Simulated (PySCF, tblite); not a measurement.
# C₃H₅BF₄O₂: geometry, infrared bands and NMR shifts

Aim: predict the infrared bands and NMR shifts of C₃H₅BF₄O₂ (`BOCC(F)(F)OC(F)F`).

Programs: tblite 0.8.0 and PySCF 2.14.0, with density-fitted response routines of our own. Each step states its level of theory. These are calculated values for one molecule in the gas phase, unless marked as measured. Atoms are numbered from 0 throughout.

**1. The molecule as given**

15 atoms, charge 0, multiplicity 1; geometry from: force field or distance geometry start.

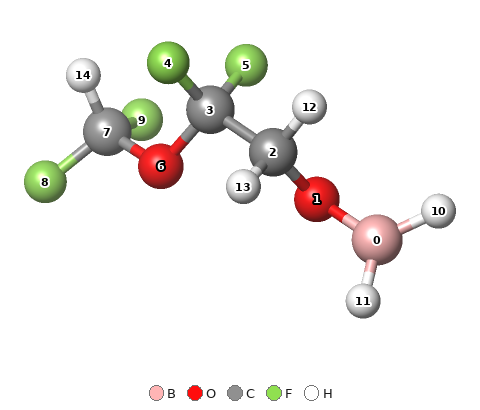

As it starts; boron pink, oxygen red, carbon grey, fluorine green, hydrogen white, atoms numbered.

**2. Geometry optimisation with GFN2-xTB**

Job settings and geometry (Å):

```
{"job": {"kind": "relax", "xc": "GFN2-xTB", "basis": "xTB"}, "charge": 0, "multiplicity": 1}
B      2.790500    -1.131600     0.226000
O      1.368400    -0.896100    -0.145200
C      1.041700     0.425600     0.192000
C     -0.428100     0.688400    -0.187400
F     -0.735000     1.996700     0.135700
F     -0.586400     0.477700    -1.546800
O     -1.246800    -0.196700     0.564600
C     -2.590500    -0.107600     0.160600
F     -3.394300    -0.604600     1.170000
F     -2.800200    -0.889500    -0.967600
H      3.632900    -0.933200    -0.567000
H      3.054200    -1.537700     1.303400
H      1.655400     1.155400    -0.373100
H      1.155700     0.619300     1.279900
H     -2.922000     0.942000    -0.048100
```

Launch:

```bash
$ OMP_NUM_THREADS=1 python probes_run.py task.json out
```

The driver reads the jobs from task.json and runs them one after another.

Log:

```text
step      E/eV     max force
  0   -1014.27330    2.483
  1   -1014.58673    1.573
  2   -1014.71235    0.878
  3   -1014.73547    0.420
  4   -1014.75829    0.262
  5   -1014.76604    0.292
  6   -1014.77750    0.269
  7   -1014.78652    0.278
  8   -1014.79878    0.311
  9   -1014.81136    0.412
 10   -1014.82769    0.484
 11   -1014.85095    0.492
 12   -1014.88571    0.531
 13   -1014.92853    0.640
 14   -1014.97299    0.666
 15   -1015.00998    0.705
 16   -1015.05186    0.735
 17   -1015.09068    0.639
 18   -1015.12052    0.704
 19   -1015.17784    0.673
 20   -1015.24337    0.650
 21   -1015.30052    0.713
 22   -1015.39489    0.885
 23   -1015.48950    0.832
 24   -1015.55571    0.862
 25   -1015.57826    0.724
 26   -1015.61200    0.369
 27   -1015.62701    0.341
 28   -1015.64247    0.213
 29   -1015.64677    0.193
 30   -1015.65180    0.182
 31   -1015.65624    0.182
 32   -1015.66058    0.156
 33   -1015.66400    0.125
 34   -1015.66733    0.167
 35   -1015.67103    0.163
 36   -1015.67515    0.145
 37   -1015.67855    0.135
 38   -1015.68080    0.113
 39   -1015.68237    0.095
 40   -1015.68378    0.095
 41   -1015.68527    0.089
 42   -1015.68670    0.101
 43   -1015.68800    0.084
 44   -1015.68921    0.090
 45   -1015.69029    0.073
 46   -1015.69124    0.077
 47   -1015.69219    0.088
 48   -1015.69331    0.078
 49   -1015.69458    0.083
 50   -1015.69581    0.090
 51   -1015.69693    0.094
 52   -1015.69811    0.090
 53   -1015.69960    0.102
 54   -1015.70125    0.096
 55   -1015.70266    0.081
 56   -1015.70386    0.086
 57   -1015.70534    0.117
 58   -1015.70788    0.146
 59   -1015.71207    0.162
 60   -1015.71721    0.147
 61   -1015.72140    0.124
 62   -1015.72397    0.124
 63   -1015.72595    0.136
 64   -1015.72789    0.136
 65   -1015.72974    0.087
 66   -1015.73110    0.067
 67   -1015.73218    0.067
 68   -1015.73286    0.069
 69   -1015.73404    0.062
 70   -1015.73498    0.082
 71   -1015.73583    0.082
 72   -1015.73683    0.083
 73   -1015.73835    0.085
 74   -1015.73982    0.082
 75   -1015.74085    0.066
 76   -1015.74146    0.066
 77   -1015.74198    0.063
 78   -1015.74264    0.053
 79   -1015.74315    0.038
 80   -1015.74341    0.037
 81   -1015.74362    0.043
 82   -1015.74387    0.042
 83   -1015.74415    0.036
 84   -1015.74446    0.042
 85   -1015.74484    0.054
 86   -1015.74535    0.063
 87   -1015.74609    0.065
 88   -1015.74704    0.068
 89   -1015.74809    0.073
 90   -1015.74914    0.076
 91   -1015.75018    0.062
 92   -1015.75097    0.071
 93   -1015.75126    0.063
 94   -1015.75165    0.053
 95   -1015.75183    0.038
 96   -1015.75202    0.021
 97   -1015.75208    0.013
 98   -1015.75212    0.013
 99   -1015.75213    0.011
100   -1015.75215    0.012
101   -1015.75217    0.013
102   -1015.75220    0.011
103   -1015.75225    0.017
104   -1015.75235    0.025
105   -1015.75252    0.038
106   -1015.75280    0.051
107   -1015.75319    0.056
108   -1015.75360    0.047
109   -1015.75399    0.046
110   -1015.75430    0.084
111   -1015.75467    0.045
112   -1015.75486    0.022
113   -1015.75492    0.018
114   -1015.75495    0.016
115   -1015.75498    0.012
116   -1015.75499    0.009
```

Step by step: (not every step is listed)

```
step  energy from step 0 (eV)  largest force (eV/Å)
   0                   0.0000                2.4834
   1                  -0.3134                1.5732
   2                  -0.4391                0.8783
   3                  -0.4622                0.4204
   4                  -0.4850                0.2620
   5                  -0.4927                0.2916
   6                  -0.5042                0.2686
   7                  -0.5132                0.2783
   8                  -0.5255                0.3114
  18                  -0.8472                0.7038
  28                  -1.3692                0.2133
  38                  -1.4075                0.1129
  48                  -1.4200                0.0776
  58                  -1.4346                0.1462
  68                  -1.4596                0.0691
  78                  -1.4693                0.0533
  88                  -1.4737                0.0683
  98                  -1.4788                0.0133
 108                  -1.4803                0.0470
 111                  -1.4814                0.0454
 112                  -1.4816                0.0223
 113                  -1.4816                0.0181
 114                  -1.4817                0.0159
 115                  -1.4817                0.0124
 116                  -1.4817                0.0086
```

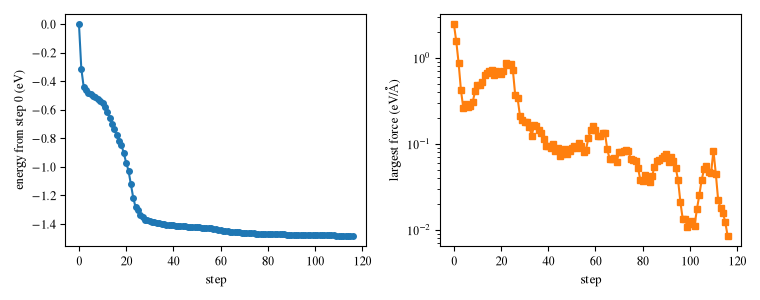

Energy and largest force along the relaxation.

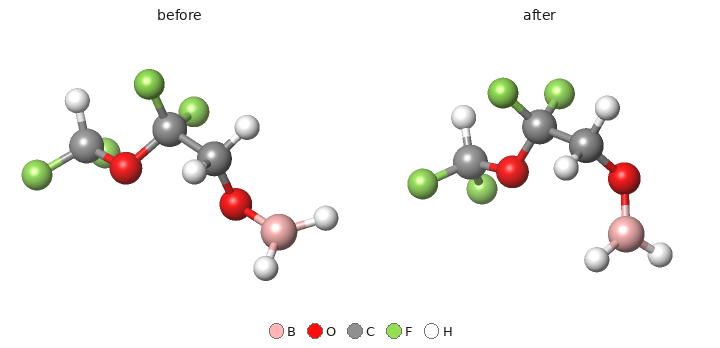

The geometry before (left) and after (right).

Distances of close pairs at the start and the end, largest changes first:

| bond | before (Å) | after (Å) | change (Å) |
| --- | --- | --- | --- |
| B0–O1 | 1.488 | 1.331 | -0.158 |
| C3–O6 | 1.421 | 1.359 | -0.062 |
| C7–F9 | 1.389 | 1.338 | -0.051 |
| C7–F8 | 1.383 | 1.339 | -0.043 |
| C3–F5 | 1.385 | 1.355 | -0.030 |
| O6–C7 | 1.406 | 1.377 | -0.029 |
| C3–F4 | 1.382 | 1.364 | -0.018 |
| C7–H14 | 1.120 | 1.103 | -0.018 |

The final coordinates are the input of the step that follows.

**3. Harmonic vibrations with GFN2-xTB**

Job settings and geometry (Å):

```
{"job": {"kind": "ir", "xc": "GFN2-xTB", "basis": "xTB"}, "charge": 0, "multiplicity": 1}
B      2.164328    -1.306168     0.146115
O      1.812668    -0.166394    -0.444108
C      1.197922     0.897685     0.210487
C     -0.302060     0.898800    -0.105262
F     -0.902788     1.963147     0.499988
F     -0.535313     1.104512    -1.424110
O     -0.873539    -0.262502     0.307740
C     -2.215481    -0.439333     0.054485
F     -2.858915    -0.630886     1.213472
F     -2.387344    -1.555284    -0.663525
H      2.636635    -2.099732    -0.568357
H      2.032270    -1.477185     1.303670
H      1.616266     1.841577    -0.157414
H      1.295913     0.835264     1.301662
H     -2.684976     0.404491    -0.477847
```

Log:

```text
mode    cm-1     km/mol
  1      11.6      2.16
  2      47.4      0.25
  3      50.2      1.44
  4      69.2      1.72
  5     148.6      1.42
  6     198.7      6.12
  7     276.1      1.04
  8     327.5      0.16
  9     378.3      5.96
 10     420.5      5.27
 11     428.4     27.78
 12     475.6      5.01
 13     500.1     32.31
 14     548.1     15.47
 15     588.8      4.80
 16     651.5     41.99
 17     846.5     26.99
 18     887.4    112.45
 19     922.3      2.97
 20     947.9     63.34
 21    1003.6    166.15
 22    1033.4     54.14
 23    1056.3     92.13
 24    1064.8    381.98
 25    1080.0    341.27
 26    1134.8    160.76
 27    1173.6     29.90
 28    1193.4    177.71
 29    1218.6     74.81
 30    1255.1     30.42
 31    1296.5     20.97
 32    1303.0     14.15
 33    1330.7    227.38
 34    1420.8      4.26
 35    2569.1    130.74
 36    2678.1    111.82
 37    2909.4     18.88
 38    2916.0     17.55
 39    2944.3      5.35
```

The strongest bands and the atoms that carry them (share of the mass-weighted mode):

```csv
cm⁻¹,km/mol,atoms
887,112.5,"H11 37 %, H10 35 %, B0 26 %"
1004,166.2,"C3 31 %, C2 14 %, H11 12 %, O1 11 %"
1065,382.0,"C7 52 %, F9 14 %, F8 11 %"
1080,341.3,"C7 59 %, F9 17 %, F8 10 %"
1135,160.8,"C3 31 %, H12 15 %, C2 14 %, H13 13 %"
1193,177.7,"C3 62 %, O6 12 %"
1331,227.4,"B0 37 %, O1 34 %, H12 14 %"
2569,130.7,H11 90 %
```

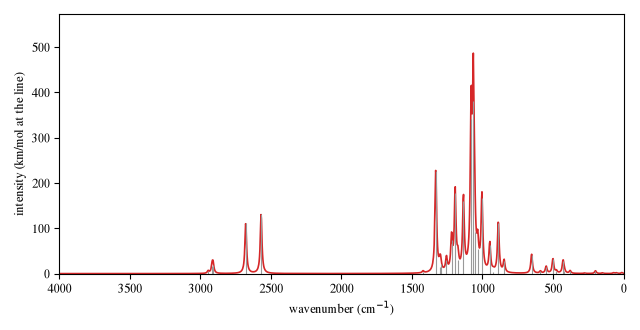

The infrared spectrum from these modes, unscaled. Lines are broadened to a width of 14 cm⁻¹ (Lorentzian).

**4. Nuclear shieldings: PBE0/pcSseg-1**

Same as in step 3 but for these lines:

```diff
@@ -1,2 +1,2 @@
-{"job": {"kind": "ir", "xc": "GFN2-xTB", "basis": "xTB"}, "charge": 0, "multiplicity": 1}
+{"job": {"kind": "nmr", "xc": "PBE0", "basis": "pcSseg-1"}, "charge": 0, "multiplicity": 1}
 B      2.164328    -1.306168     0.146115
```

With the program's defaults for keys left out, this is: GIAO PBE0/pcSseg-1 NMR shielding, non-relativistic, gas phase.

Log:

```text
coarse grid: 13960 points
cycle   1  E = -690.9150931309  dE =  1.713e+00  |g| = 1.208e+00  |ddm| = 3.280e+00
cycle   2  E = -690.6596179049  dE =  2.555e-01  |g| = 1.777e+00  |ddm| = 1.583e+00
cycle   3  E = -691.1578695950  dE = -4.983e-01  |g| = 1.053e-01  |ddm| = 1.003e+00
cycle   4  E = -691.1588826027  dE = -1.013e-03  |g| = 7.465e-02  |ddm| = 9.985e-02
cycle   5  E = -691.1598050739  dE = -9.225e-04  |g| = 9.661e-03  |ddm| = 4.766e-02
cycle   6  E = -691.1598193710  dE = -1.430e-05  |g| = 2.318e-03  |ddm| = 7.490e-03
cycle   7  E = -691.1598203300  dE = -9.590e-07  |g| = 7.148e-04  |ddm| = 2.066e-03
final grid: 140528 points
cycle   8  E = -691.2660024519  dE = -6.847e-05  |g| = 1.201e-02  |ddm| = 2.605e-02
cycle   9  E = -691.2659812302  dE =  2.122e-05  |g| = 1.680e-02  |ddm| = 1.450e-02
cycle  10  E = -691.2660271394  dE = -4.591e-05  |g| = 1.209e-03  |ddm| = 8.798e-03
cycle  11  E = -691.2660274247  dE = -2.853e-07  |g| = 4.600e-04  |ddm| = 1.355e-03
cycle  12  E = -691.2660274583  dE = -3.359e-08  |g| = 1.169e-04  |ddm| = 3.286e-04
cycle  13  E = -691.2660274607  dE = -2.414e-09  |g| = 2.465e-05  |ddm| = 7.985e-05
cycle  14  E = -691.2660274608  dE = -9.982e-11  |g| = 8.283e-06  |ddm| = 1.939e-05
converged SCF energy = -691.2660274608

GIAO shielding tensors (ppm)
atom      isotropic    diamagn.    paramagn.     s11        s22        s33       span
  0 B       52.127     195.551    -143.424     13.245     44.656     98.480     85.235
  1 O      136.606     393.746    -257.141    -66.924    112.580    364.160    431.084
  2 C      109.221     244.980    -135.759     87.482     95.790    144.391     56.910
  3 C       58.584     243.274    -184.690     53.716     55.907     66.128     12.412
  4 F      264.867     474.030    -209.164    165.368    279.768    349.464    184.097
  5 F      265.265     475.493    -210.227    173.069    275.298    347.429    174.360
  6 O      156.388     405.718    -249.331     98.455    182.292    188.416     89.961
  7 C       66.814     234.519    -167.705     45.967     69.664     84.809     38.842
  8 F      271.208     468.653    -197.445    174.543    299.960    339.120    164.577
  9 F      272.665     470.649    -197.984    177.145    301.064    339.787    162.642
 10 H       26.717      30.291      -3.574     25.833     26.131     28.187      2.353
 11 H       26.514      30.947      -4.433     24.278     26.244     29.018      4.740
 12 H       26.846      26.915      -0.069     23.384     27.015     30.138      6.753
 13 H       27.339      29.517      -2.178     24.301     27.247     30.469      6.169
 14 H       24.673      25.994      -1.322     21.451     25.607     26.960      5.509
```

It took 42 s on 1 thread of Arm Neoverse V1, shared host; peak memory 0.84 GiB.

Shifts follow as δ = σ(reference) − σ, with reference shieldings (ppm) from runs at the same level and on the same kind of geometry: 1H TMS 31.72, 13C TMS 186.9, 19F CFCl3 170.9, 17O H2O 336.1, 11B BF3·OEt2 100.1. The references are single molecules in the gas phase, so shifts against H2O, NH3, PH3, H3PO4 or CFCl3 are not on the usual liquid scales and can be off by tens of ppm. Atoms listed in one row are averaged.

```
   atoms                                       environment  σ (ppm)  δ (ppm)  δ scaled to CDCl3
      C3  fully substituted sp3 carbon bonded to 2 F and O     58.6    128.3              123.3
      C7                        sp3 CH bonded to 2 F and O     66.8    120.1              115.3
      C2                               sp3 CH2 bonded to O    109.2     77.7               73.9
     H14         hydrogen on an sp3 CH bonded to 2 F and O    24.67     7.04               6.75
H10, H11                   hydrogen on a boron bonded to O    26.62     5.10                  –
H12, H13                hydrogen on an sp3 CH2 bonded to O    27.09     4.62               4.47
      B0                            boron bonded to O, 2 H     52.1     47.9                  –
      O1                             oxygen bonded to C, B    136.6    199.5                  –
      O6                                      ether oxygen    156.4    179.7                  –
  F4, F5                           fluorine of a CF2 group    265.1    -94.1                  –
  F8, F9                           fluorine of a CF2 group    271.9   -101.0                  –
```

The scaled column applies a straight-line fit of computed shieldings to shifts measured in CDCl3, and one for carbons that bear F (root-mean-square error 0.16 ppm for H, 1.9 ppm for C).

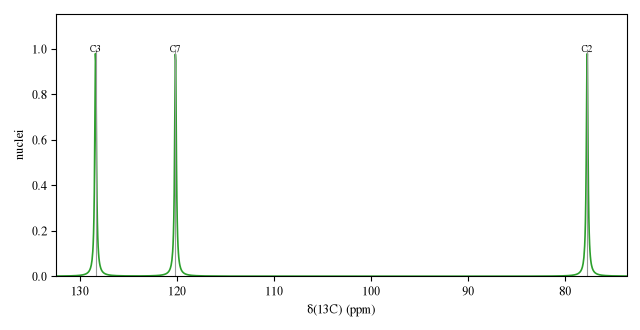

13C lines at the computed shifts, without couplings. Lines are broadened to a width of 0.20 ppm (Lorentzian).

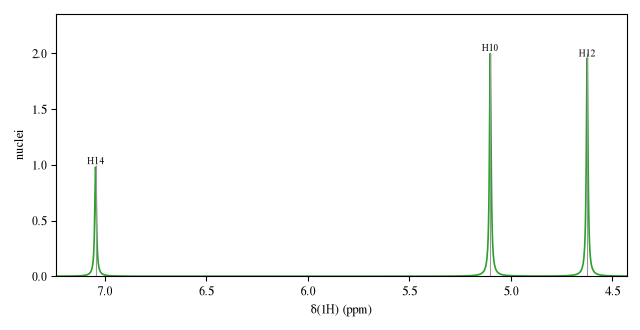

1H lines at the computed shifts, without couplings. Lines are broadened to a width of 0.01 ppm (Lorentzian).

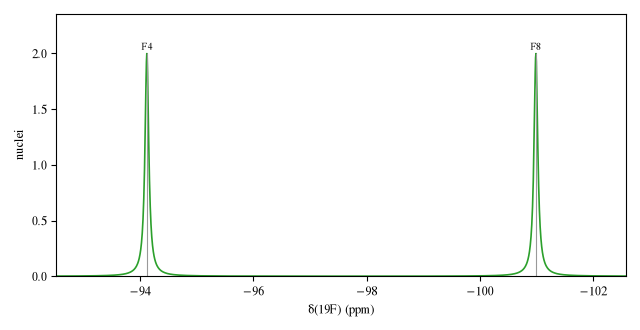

19F lines at the computed shifts, without couplings. Lines are broadened to a width of 0.08 ppm (Lorentzian).

Charges from the same density, by scheme (e):

| atoms | Mulliken | IAO | Hirshfeld | ESP fit |
| --- | --- | --- | --- | --- |
| B0 | 0.29 | 0.15 | 0.17 | 0.46 |
| O1 | -0.46 | -0.34 | -0.14 | -0.35 |
| C2 | 0.11 | -0.08 | 0.00 | -0.01 |
| C3 | 0.66 | 0.71 | 0.25 | 0.29 |
| F4, F5 | -0.29 | -0.30 | -0.10 | -0.17 |
| O6 | -0.47 | -0.35 | -0.13 | -0.19 |
| C7 | 0.68 | 0.61 | 0.20 | 0.41 |
| F8, F9 | -0.27 | -0.28 | -0.10 | -0.19 |

Mulliken charges:

B0 0.29; O1 -0.46; C2 0.11; C3 0.66; F4 -0.29; F5 -0.28; O6 -0.47; C7 0.68; F8 -0.27; F9 -0.27; H10 -0.03; H11 -0.06; H12 0.15; H13 0.14; H14 0.11

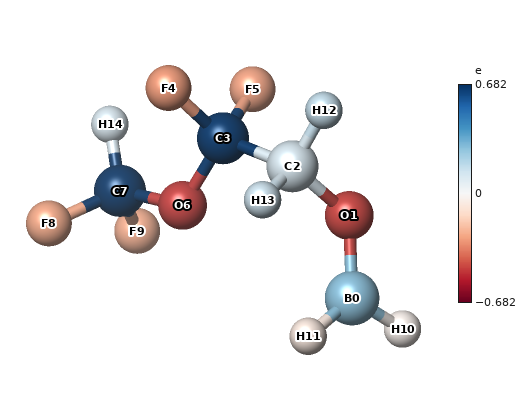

Mulliken charges, as colours on the atoms.

Mayer bond orders: B0–O1 1.23, O1–C2 0.91, C2–C3 0.97, C3–F4 0.95, C3–F5 0.97, C3–O6 1.02, O6–C7 0.96, C7–F8 1.02, C7–F9 1.02.

Orbitals, density, ELF and potential are computed afterwards from the orbital file.

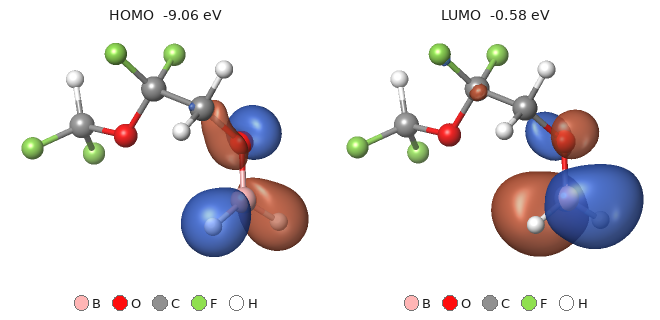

PBE0/pcSseg-1 orbitals near the gap, drawn at the value that encloses 70 % of each; the two colours are the two signs.

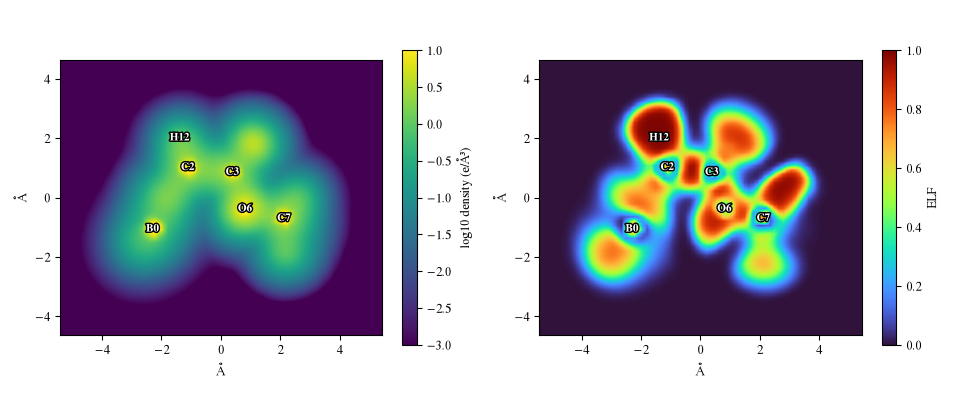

Density (left) and ELF (right) in a plane through or near 6 of the atoms.

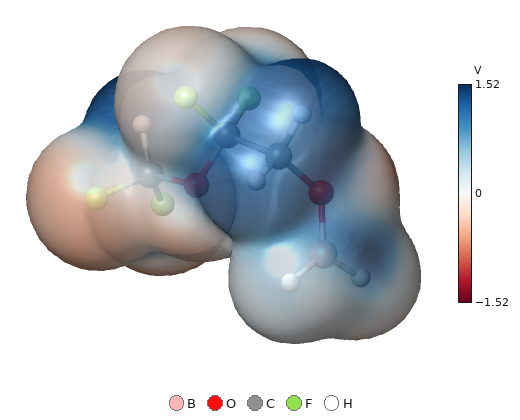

Electrostatic potential on the surface of density 0.002 e/bohr³; red is low, blue high. It runs from -0.83 V near O1 to 1.52 V near H14.

**5. Outcome**

```
                                                                 quantity                   value
                                strongest single infrared mode (GFN2-xTB)   1065 cm⁻¹, 382 km/mol
                                             zero-point energy (GFN2-xTB)           56.2 kcal/mol
                                   13C shifts against TMS (PBE0/pcSseg-1)  128.3, 120.1, 77.7 ppm
   1H shifts against TMS (PBE0/pcSseg-1, means over atoms taken as alike)    7.04, 5.10, 4.62 ppm
                              11B shifts against BF3·OEt2 (PBE0/pcSseg-1)                47.9 ppm
                                   17O shifts against H2O (PBE0/pcSseg-1)        199.5, 179.7 ppm
19F shifts against CFCl3 (PBE0/pcSseg-1, means over atoms taken as alike)       -94.1, -101.0 ppm
                                    surface potential, least and greatest      -0.83 V and 1.52 V
```

**Reading.** The optimisation took 116 steps and gained 1.482 eV; among the close pairs (by a distance rule), B0–O1 changed most, from 1.488 to 1.331 Å. All 39 modes are real, so the xTB geometry is a minimum. The strongest single mode, at 1065 cm⁻¹, moves mainly C7. GFN2-xTB is a fitted tight-binding method: band positions and strengths are rough. Its intensities can rank the bands wrongly. The most deshielded hydrogen is H14 (hydrogen on an sp3 CH bonded to 2 F and O), at 7.04 ppm: its carbon carries F and O, hence the downfield position. At PBE0/pcSseg-1: The largest span, 431 ppm, is at O1, where the paramagnetic term is -257 ppm. By nearest atom (PBE0/pcSseg-1), the HOMO sits on H10, H11 about 27 % each; O1 27 % and the LUMO on B0 47 %; H10, H11 about 16 % each.
